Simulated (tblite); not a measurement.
Run report: C6H5OPS, geometry relaxation

System: C6H5OPS, SMILES C#Cc1pcsc1OC.
Method: GFN2-xTB geometry optimisation, gas phase (tblite 0.8.0).

It belongs to a series of runs on one base structure; here: H replaced by ethynyl.

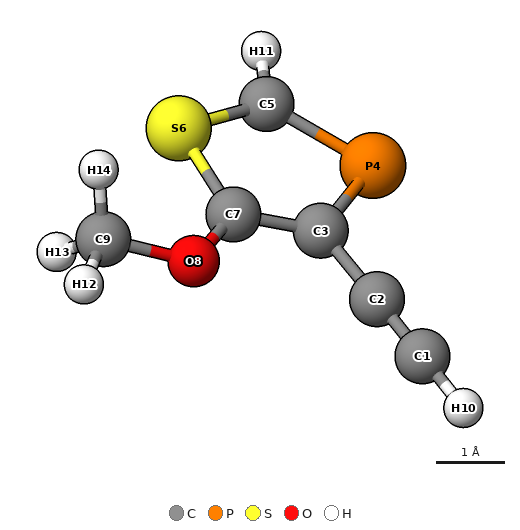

*The input geometry (ball-and-stick view, seen at a tilt; atoms are numbered from 1 in the order of the input).*

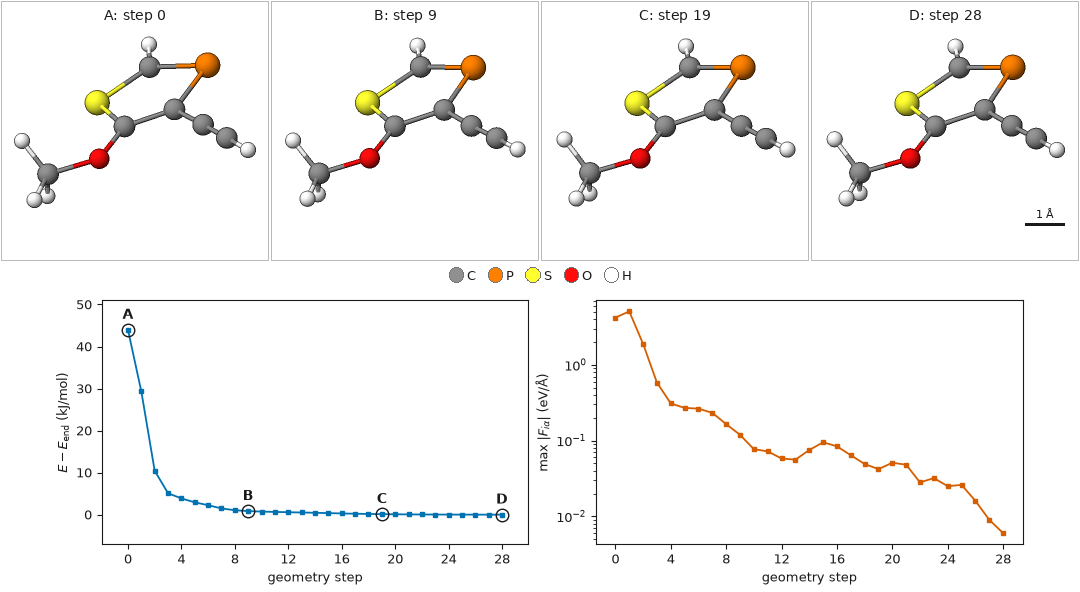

*Frames of the relaxation (ball-and-stick view, seen at a tilt) above the curves, on which the letters mark them (steps are counted from 0).*

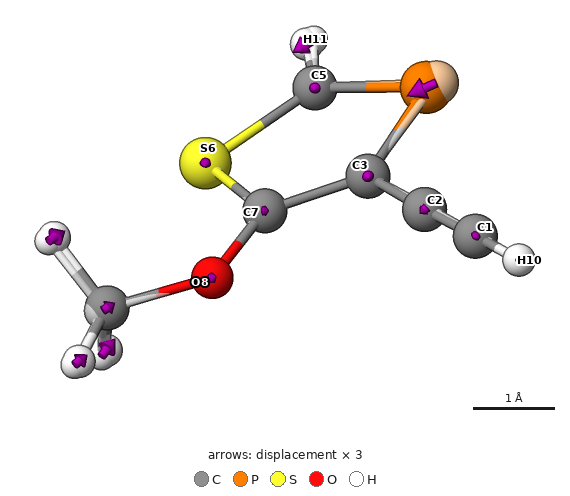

*Start (faint) and end (solid) with the displacements as pink arrows, magnified 3 times (ball-and-stick view, seen at a tilt). The two geometries are laid on each other by the best rigid fit.*

The atom that moves furthest after the best rigid fit is P4 (0.14 Å). By element the largest moves are P 0.14 Å, H 0.11 Å, C 0.06 Å, S 0.04 Å, O 0.03 Å. Distances before and after: P4–C5 1.826 → 1.699 Å, C3–P4 1.835 → 1.782 Å, C2–C3 1.451 → 1.409 Å, C1–H10 1.077 → 1.048 Å. Among the angles that change: P4–C5–H11 118.3° → 125.0°, C3–P4–C5 87.1° → 93.1°, C2–C3–P4 116.0° → 121.6°. Over 28 geometry steps the energy falls by 44.0 kJ/mol. Largest force component: 4.2 eV/Å at the start, 0.006 eV/Å at the end. (Atoms are counted from 1 in the order of the input.)

These pictures come from the run below.

Input:
```
{"job": {"kind": "relax", "xc": "GFN2-xTB", "basis": "xTB"}, "charge": 0, "multiplicity": 1}
C     -1.874000     2.708000     0.379500
C     -0.911200     2.034000     0.212000
C      0.268400     1.207600     0.035300
P      1.861700     2.104000    -0.127900
C      2.656900     0.468700    -0.299600
S      1.717800    -0.966900    -0.271600
C      0.180000    -0.178300    -0.037800
O     -0.974100    -0.859500     0.077400
C     -0.951100    -2.285600    -0.006100
H     -2.753300     3.312200     0.525600
H      3.726800     0.432800    -0.444100
H     -1.988500    -2.643000     0.103000
H     -0.373100    -2.715000     0.818000
H     -0.586800    -2.619500    -0.985900
```

The first line tells a small driver script what to run in tblite; the rest is the geometry in Å.

Launch command:
```bash
OMP_NUM_THREADS=1 python <driver script> task.json out
```

Log:
```
step      E/eV     max force
  0    -683.13466    4.207
  1    -683.28648    6.274
  2    -683.48215    2.247
  3    -683.53746    0.638
  4    -683.55025    0.314
  5    -683.55987    0.274
  6    -683.56698    0.272
  7    -683.57496    0.233
  8    -683.57931    0.175
  9    -683.58156    0.131
 10    -683.58271    0.087
 11    -683.58357    0.080
 12    -683.58427    0.078
 13    -683.58493    0.069
 14    -683.58566    0.079
 15    -683.58646    0.096
 16    -683.58727    0.084
 17    -683.58800    0.067
 18    -683.58858    0.052
 19    -683.58903    0.050
 20    -683.58939    0.053
 21    -683.58966    0.053
 22    -683.58985    0.038
 23    -683.58999    0.033
 24    -683.59010    0.027
 25    -683.59019    0.030
 26    -683.59024    0.023
 27    -683.59026    0.011
 28    -683.59027    0.009
```

Trajectory as extended XYZ (Å, eV, eV/Å), 16 of the 29 frames kept, from step=0 to step=28:
```
14
Properties=species:S:1:pos:R:3:forces:R:3 step=0 energy=-683.13466
C    -1.8740    2.7080    0.3795   -1.9840   1.3540   0.3340
C    -0.9112    2.0340    0.2120    2.1450  -1.8410  -0.3020
C     0.2684    1.2076    0.0353   -0.7220   0.9750   0.0170
P     1.8617    2.1040   -0.1279   -0.1770  -4.2010  -0.1320
C     2.6569    0.4687   -0.2996   -0.8400   2.6260   0.1780
S     1.7178   -0.9669   -0.2716    0.2160   0.4630   0.0190
C     0.1800   -0.1783   -0.0378    0.5470   1.0960   0.0400
O    -0.9741   -0.8595    0.0774   -0.0670  -0.4030  -0.0480
C    -0.9511   -2.2856   -0.0061   -0.3530   0.3210   0.0340
H    -2.7533    3.3122    0.5256    0.8210  -0.5120  -0.1470
H     3.7268    0.4328   -0.4441   -0.2480  -0.3840   0.0180
H    -1.9885   -2.6430    0.1030    0.2930   0.4050  -0.0390
H    -0.3731   -2.7150    0.8180    0.1950   0.0370  -0.1810
H    -0.5868   -2.6195   -0.9859    0.1740   0.0620   0.2100
14
Properties=species:S:1:pos:R:3:forces:R:3 step=2 energy=-683.48215
C    -1.8731    2.7063    0.3792   -0.6780   0.4550   0.1100
C    -0.9055    2.0199    0.2129    0.3470  -0.3730  -0.0220
C     0.2524    1.2287    0.0347   -0.4500  -0.3990  -0.0260
P     1.8563    1.9859   -0.1314   -0.7780   1.4000   0.1900
C     2.6369    0.5387   -0.2955    1.1840  -1.8880  -0.2850
S     1.7240   -0.9507   -0.2708    0.0380   0.3850   0.0390
C     0.1929   -0.1511   -0.0364   -0.4540  -0.3460   0.0640
O    -0.9725   -0.8668    0.0756    0.5040   0.6040  -0.0570
C    -0.9588   -2.2764   -0.0052    0.3830   0.0560   0.0000
H    -2.7394    3.3043    0.5229    0.4250  -0.2710  -0.0780
H     3.7158    0.4219   -0.4430   -0.5900  -0.0090   0.0850
H    -1.9811   -2.6302    0.1020   -0.1320   0.2630   0.0130
H    -0.3672   -2.7136    0.8117    0.0870   0.0670  -0.1900
H    -0.5813   -2.6174   -0.9789    0.1140   0.0550   0.1570
14
Properties=species:S:1:pos:R:3:forces:R:3 step=4 energy=-683.55025
C    -1.8774    2.7088    0.3799    0.1530  -0.1360  -0.0300
C    -0.9067    2.0172    0.2139   -0.2100  -0.0360   0.0590
C     0.2448    1.2209    0.0339   -0.1510  -0.0910  -0.0300
P     1.8453    2.0010   -0.1287   -0.1640  -0.2100   0.0310
C     2.6482    0.5138   -0.2992   -0.1330  -0.0150  -0.0180
S     1.7245   -0.9437   -0.2700   -0.0310   0.0310   0.0230
C     0.1867   -0.1567   -0.0353    0.0570  -0.0080   0.0080
O    -0.9643   -0.8573    0.0745    0.0360   0.0260  -0.0190
C    -0.9524   -2.2737   -0.0050    0.0540   0.1630   0.0090
H    -2.7331    3.3005    0.5217    0.0650  -0.0120  -0.0160
H     3.7092    0.4203   -0.4420   -0.0110  -0.1290   0.0010
H    -1.9826   -2.6233    0.1021    0.0540   0.3090  -0.0020
H    -0.3646   -2.7121    0.8079    0.1410   0.0540  -0.0910
H    -0.5783   -2.6161   -0.9759    0.1390   0.0560   0.0740
14
Properties=species:S:1:pos:R:3:forces:R:3 step=6 energy=-683.56698
C    -1.8767    2.7060    0.3794    0.1060  -0.1080  -0.0210
C    -0.9134    2.0071    0.2169   -0.2000  -0.0430   0.0310
C     0.2319    1.2149    0.0317    0.1100  -0.0530  -0.0160
P     1.8307    1.9851   -0.1260   -0.0290   0.2360   0.0200
C     2.6427    0.5098   -0.3013    0.0390  -0.0650  -0.0240
S     1.7229   -0.9401   -0.2682   -0.0650  -0.2640   0.0040
C     0.1885   -0.1580   -0.0344    0.0120  -0.0950  -0.0110
O    -0.9593   -0.8524    0.0729   -0.0880  -0.0040   0.0100
C    -0.9467   -2.2623   -0.0045    0.0500   0.0130  -0.0070
H    -2.7255    3.2979    0.5200   -0.1170   0.1140   0.0190
H     3.7049    0.4103   -0.4415   -0.0590  -0.0740   0.0080
H    -1.9792   -2.5996    0.1021    0.0300   0.2040   0.0070
H    -0.3539   -2.7076    0.8004    0.1060   0.0720  -0.0090
H    -0.5676   -2.6116   -0.9697    0.1040   0.0670  -0.0100
14
Properties=species:S:1:pos:R:3:forces:R:3 step=7 energy=-683.57496
C    -1.8768    2.7037    0.3792   -0.0050  -0.0320  -0.0020
C    -0.9202    1.9972    0.2191   -0.1170  -0.0790   0.0020
C     0.2269    1.2095    0.0299    0.1450   0.0000   0.0090
P     1.8212    1.9818   -0.1238    0.1230   0.1780  -0.0130
C     2.6387    0.5060   -0.3032    0.0020  -0.0090  -0.0030
S     1.7200   -0.9456   -0.2669   -0.0170  -0.2320  -0.0070
C     0.1899   -0.1618   -0.0341   -0.0160  -0.0630  -0.0170
O    -0.9588   -0.8494    0.0722   -0.0880   0.0040   0.0190
C    -0.9416   -2.2548   -0.0043    0.0330  -0.0590  -0.0140
H    -2.7235    3.2991    0.5194   -0.1120   0.1040   0.0210
H     3.7015    0.4019   -0.4411   -0.0860  -0.0410   0.0100
H    -1.9762   -2.5787    0.1023    0.0030   0.0810   0.0110
H    -0.3441   -2.7027    0.7954    0.0690   0.0780   0.0420
H    -0.5577   -2.6068   -0.9661    0.0670   0.0700  -0.0590
14
Properties=species:S:1:pos:R:3:forces:R:3 step=9 energy=-683.58156
C    -1.8791    2.7015    0.3792   -0.0600   0.0050   0.0080
C    -0.9296    1.9841    0.2208   -0.0200  -0.0580  -0.0160
C     0.2278    1.2052    0.0291    0.0240   0.0460   0.0340
P     1.8201    1.9843   -0.1229    0.1190  -0.0460  -0.0300
C     2.6330    0.5022   -0.3045   -0.0480  -0.0320   0.0130
S     1.7173   -0.9582   -0.2662    0.0130   0.0090  -0.0050
C     0.1907   -0.1666   -0.0346   -0.0070   0.0410  -0.0100
O    -0.9616   -0.8468    0.0724    0.0110   0.0090   0.0080
C    -0.9360   -2.2506   -0.0048    0.0080  -0.0210  -0.0100
H    -2.7256    3.3039    0.5196    0.0000   0.0070   0.0020
H     3.6952    0.3927   -0.4403   -0.0680  -0.0210   0.0060
H    -1.9737   -2.5584    0.1029   -0.0040  -0.0650   0.0050
H    -0.3327   -2.6947    0.7934    0.0160   0.0670   0.0490
H    -0.5465   -2.5993   -0.9661    0.0170   0.0600  -0.0540
14
Properties=species:S:1:pos:R:3:forces:R:3 step=11 energy=-683.58357
C    -1.8817    2.7001    0.3794   -0.0110  -0.0250   0.0000
C    -0.9342    1.9788    0.2203    0.0050   0.0080  -0.0050
C     0.2303    1.2069    0.0311   -0.0290   0.0270   0.0170
P     1.8266    1.9842   -0.1244   -0.0200  -0.0520  -0.0070
C     2.6296    0.4988   -0.3041   -0.0100  -0.0480   0.0050
S     1.7168   -0.9618   -0.2664   -0.0410   0.0400   0.0030
C     0.1907   -0.1654   -0.0354    0.0070   0.0370   0.0020
O    -0.9621   -0.8459    0.0730    0.0280   0.0210  -0.0030
C    -0.9344   -2.2509   -0.0055    0.0080   0.0380  -0.0010
H    -2.7269    3.3059    0.5199    0.0240  -0.0270  -0.0050
H     3.6900    0.3894   -0.4398    0.0080  -0.0340  -0.0050
H    -1.9730   -2.5582    0.1033    0.0350  -0.0720  -0.0060
H    -0.3293   -2.6886    0.7960   -0.0030   0.0450   0.0040
H    -0.5430   -2.5938   -0.9695   -0.0010   0.0420  -0.0010
14
Properties=species:S:1:pos:R:3:forces:R:3 step=13 energy=-683.58493
C    -1.8845    2.6971    0.3796    0.0080  -0.0260  -0.0020
C    -0.9375    1.9754    0.2198    0.0240   0.0480   0.0060
C     0.2303    1.2096    0.0334   -0.0040  -0.0090  -0.0100
P     1.8296    1.9806   -0.1259   -0.0560   0.0170   0.0100
C     2.6270    0.4932   -0.3035    0.0330  -0.0050  -0.0020
S     1.7133   -0.9625   -0.2662   -0.0510  -0.0320   0.0020
C     0.1909   -0.1621   -0.0357   -0.0170  -0.0120   0.0130
O    -0.9611   -0.8434    0.0732   -0.0370   0.0300  -0.0010
C    -0.9322   -2.2483   -0.0061    0.0110   0.0420   0.0040
H    -2.7265    3.3057    0.5198   -0.0150  -0.0140  -0.0010
H     3.6864    0.3840   -0.4398    0.0440  -0.0410  -0.0100
H    -1.9697   -2.5623    0.1032    0.0560  -0.0390  -0.0120
H    -0.3265   -2.6808    0.7979    0.0030   0.0200  -0.0200
H    -0.5401   -2.5866   -0.9718    0.0020   0.0220   0.0240
14
Properties=species:S:1:pos:R:3:forces:R:3 step=15 energy=-683.58646
C    -1.8882    2.6921    0.3798   -0.0090   0.0050   0.0020
C    -0.9390    1.9744    0.2196    0.0420   0.0550   0.0110
C     0.2297    1.2118    0.0354    0.0210  -0.0290  -0.0280
P     1.8294    1.9763   -0.1269    0.0190   0.0290   0.0080
C     2.6255    0.4864   -0.3030    0.0250   0.0290  -0.0050
S     1.7057   -0.9654   -0.2659    0.0090  -0.0400  -0.0020
C     0.1894   -0.1591   -0.0350   -0.0530  -0.0400   0.0160
O    -0.9631   -0.8379    0.0733   -0.0950   0.0130   0.0050
C    -0.9288   -2.2416   -0.0064    0.0010   0.0050   0.0050
H    -2.7268    3.3040    0.5195   -0.0490  -0.0040   0.0020
H     3.6852    0.3738   -0.4405    0.0110  -0.0330  -0.0050
H    -1.9614   -2.5696    0.1021    0.0230   0.0010  -0.0080
H    -0.3222   -2.6696    0.7986    0.0310   0.0010  -0.0170
H    -0.5360   -2.5759   -0.9726    0.0240   0.0060   0.0160
14
Properties=species:S:1:pos:R:3:forces:R:3 step=17 energy=-683.58800
C    -1.8926    2.6873    0.3801   -0.0100   0.0260   0.0030
C    -0.9369    1.9783    0.2200    0.0350   0.0420   0.0090
C     0.2302    1.2124    0.0355    0.0040  -0.0010  -0.0200
P     1.8309    1.9735   -0.1275    0.0640  -0.0210   0.0020
C     2.6254    0.4809   -0.3026   -0.0160   0.0030  -0.0060
S     1.6982   -0.9698   -0.2656    0.0330   0.0300   0.0040
C     0.1843   -0.1580   -0.0330   -0.0420  -0.0070   0.0040
O    -0.9716   -0.8317    0.0738   -0.0420  -0.0240   0.0040
C    -0.9255   -2.2345   -0.0064   -0.0120  -0.0330   0.0030
H    -2.7305    3.3013    0.5193   -0.0330  -0.0210   0.0000
H     3.6853    0.3611   -0.4417   -0.0340  -0.0150   0.0030
H    -1.9515   -2.5788    0.1004   -0.0380   0.0190   0.0020
H    -0.3160   -2.6580    0.7982    0.0480   0.0000  -0.0080
H    -0.5303   -2.5644   -0.9725    0.0420   0.0020   0.0000
14
Properties=species:S:1:pos:R:3:forces:R:3 step=19 energy=-683.58903
C    -1.8952    2.6858    0.3804    0.0110   0.0180  -0.0010
C    -0.9330    1.9848    0.2210    0.0110   0.0270   0.0030
C     0.2310    1.2129    0.0342   -0.0100   0.0320   0.0010
P     1.8351    1.9714   -0.1276    0.0090  -0.0220   0.0050
C     2.6251    0.4775   -0.3029   -0.0220  -0.0280  -0.0060
S     1.6949   -0.9710   -0.2652   -0.0270   0.0300   0.0110
C     0.1785   -0.1577   -0.0316    0.0030   0.0320  -0.0100
O    -0.9796   -0.8296    0.0743    0.0420  -0.0270   0.0000
C    -0.9244   -2.2323   -0.0062   -0.0040  -0.0290  -0.0020
H    -2.7353    3.2981    0.5192   -0.0070  -0.0330  -0.0020
H     3.6839    0.3525   -0.4424   -0.0180  -0.0090   0.0030
H    -1.9477   -2.5840    0.0994   -0.0400   0.0120   0.0060
H    -0.3095   -2.6513    0.7973    0.0260   0.0000  -0.0080
H    -0.5245   -2.5576   -0.9722    0.0280  -0.0030   0.0000
14
Properties=species:S:1:pos:R:3:forces:R:3 step=21 energy=-683.58966
C    -1.8960    2.6862    0.3805    0.0150   0.0120  -0.0020
C    -0.9302    1.9901    0.2218   -0.0040   0.0140  -0.0040
C     0.2310    1.2150    0.0334    0.0030   0.0250   0.0100
P     1.8381    1.9690   -0.1272   -0.0230   0.0120   0.0050
C     2.6235    0.4739   -0.3035   -0.0040  -0.0160  -0.0030
S     1.6912   -0.9705   -0.2641   -0.0480  -0.0210   0.0070
C     0.1751   -0.1556   -0.0314    0.0160   0.0230  -0.0110
O    -0.9819   -0.8299    0.0746    0.0370   0.0040   0.0020
C    -0.9237   -2.2329   -0.0062    0.0120   0.0010  -0.0030
H    -2.7390    3.2941    0.5191   -0.0120  -0.0190   0.0010
H     3.6816    0.3465   -0.4426    0.0050  -0.0110   0.0000
H    -1.9479   -2.5853    0.0992    0.0100   0.0070   0.0020
H    -0.3037   -2.6473    0.7960   -0.0060  -0.0140  -0.0050
H    -0.5189   -2.5538   -0.9719   -0.0010  -0.0170   0.0020
14
Properties=species:S:1:pos:R:3:forces:R:3 step=22 energy=-683.58985
C    -1.8961    2.6867    0.3806    0.0090   0.0130  -0.0010
C    -0.9294    1.9920    0.2219   -0.0060   0.0090  -0.0050
C     0.2310    1.2164    0.0334    0.0080   0.0120   0.0090
P     1.8386    1.9682   -0.1269   -0.0100   0.0150   0.0020
C     2.6227    0.4723   -0.3038    0.0000  -0.0050  -0.0010
S     1.6887   -0.9707   -0.2636   -0.0270  -0.0270   0.0010
C     0.1744   -0.1543   -0.0316    0.0090   0.0120  -0.0070
O    -0.9815   -0.8299    0.0748    0.0120   0.0130   0.0030
C    -0.9232   -2.2330   -0.0063    0.0160   0.0130  -0.0030
H    -2.7403    3.2923    0.5190   -0.0190  -0.0100   0.0030
H     3.6808    0.3442   -0.4426    0.0020  -0.0110   0.0000
H    -1.9477   -2.5854    0.0992    0.0280   0.0080   0.0000
H    -0.3018   -2.6462    0.7955   -0.0130  -0.0200  -0.0010
H    -0.5169   -2.5529   -0.9718   -0.0090  -0.0210   0.0000
14
Properties=species:S:1:pos:R:3:forces:R:3 step=24 energy=-683.59010
C    -1.8960    2.6881    0.3806   -0.0050   0.0140   0.0010
C    -0.9285    1.9947    0.2218   -0.0050   0.0000  -0.0040
C     0.2313    1.2186    0.0339    0.0040  -0.0030   0.0030
P     1.8392    1.9677   -0.1267    0.0210  -0.0030  -0.0040
C     2.6215    0.4700   -0.3040   -0.0020   0.0030   0.0020
S     1.6848   -0.9721   -0.2630    0.0200   0.0000  -0.0060
C     0.1738   -0.1521   -0.0321   -0.0050  -0.0020   0.0020
O    -0.9809   -0.8291    0.0751   -0.0170   0.0110   0.0020
C    -0.9216   -2.2323   -0.0065    0.0130   0.0140  -0.0010
H    -2.7431    3.2895    0.5192   -0.0180  -0.0020   0.0030
H     3.6798    0.3406   -0.4427   -0.0110  -0.0100   0.0010
H    -1.9458   -2.5855    0.0992    0.0250   0.0090  -0.0010
H    -0.3002   -2.6459    0.7949   -0.0100  -0.0170   0.0040
H    -0.5151   -2.5527   -0.9718   -0.0110  -0.0140  -0.0030
14
Properties=species:S:1:pos:R:3:forces:R:3 step=26 energy=-683.59024
C    -1.8959    2.6899    0.3806   -0.0050   0.0050   0.0000
C    -0.9282    1.9968    0.2215   -0.0040  -0.0040  -0.0010
C     0.2318    1.2200    0.0344   -0.0030  -0.0020  -0.0010
P     1.8407    1.9675   -0.1267    0.0130  -0.0080  -0.0020
C     2.6209    0.4688   -0.3041    0.0010   0.0010   0.0020
S     1.6834   -0.9728   -0.2630    0.0160   0.0160  -0.0050
C     0.1733   -0.1508   -0.0323   -0.0020  -0.0010   0.0070
O    -0.9813   -0.8281    0.0754   -0.0040  -0.0020  -0.0030
C    -0.9199   -2.2313   -0.0067    0.0010   0.0010   0.0010
H    -2.7460    3.2875    0.5195   -0.0060  -0.0030   0.0010
H     3.6788    0.3380   -0.4427   -0.0030  -0.0080   0.0000
H    -1.9433   -2.5851    0.0991    0.0000   0.0040   0.0000
H    -0.3000   -2.6471    0.7948   -0.0010  -0.0010   0.0040
H    -0.5148   -2.5538   -0.9719   -0.0040   0.0020  -0.0020
14
Properties=species:S:1:pos:R:3:forces:R:3 step=28 energy=-683.59027
C    -1.8960    2.6903    0.3806   -0.0010  -0.0010   0.0000
C    -0.9284    1.9969    0.2214   -0.0030  -0.0010   0.0000
C     0.2318    1.2201    0.0344   -0.0010   0.0020  -0.0010
P     1.8413    1.9673   -0.1267   -0.0020   0.0020   0.0000
C     2.6210    0.4687   -0.3040    0.0050   0.0010   0.0010
S     1.6839   -0.9724   -0.2632   -0.0020   0.0020  -0.0020
C     0.1732   -0.1506   -0.0321    0.0030   0.0010   0.0030
O    -0.9814   -0.8281    0.0753    0.0040  -0.0010  -0.0020
C    -0.9197   -2.2312   -0.0067   -0.0020  -0.0020   0.0010
H    -2.7467    3.2871    0.5195   -0.0030  -0.0030   0.0000
H     3.6786    0.3373   -0.4427    0.0060  -0.0060  -0.0010
H    -1.9430   -2.5848    0.0991   -0.0040   0.0010   0.0010
H    -0.3001   -2.6473    0.7949    0.0000   0.0020   0.0010
H    -0.5150   -2.5539   -0.9720   -0.0020   0.0030   0.0000
```

Results in brief:

```json
{"quantity": "outcome", "value": "converged"}
{"quantity": "total energy", "value": "−683.5903 eV"}
{"quantity": "hardware", "value": "1 CPU thread, shared host"}
{"quantity": "peak memory", "value": "0.18 GiB"}
```

Run time: the GFN2-xTB geometry optimisation behind this (14 atoms in its input) took 0.22 s of wall time on one thread of Arm Neoverse V1. The machine was shared with other jobs, which can slow a run.
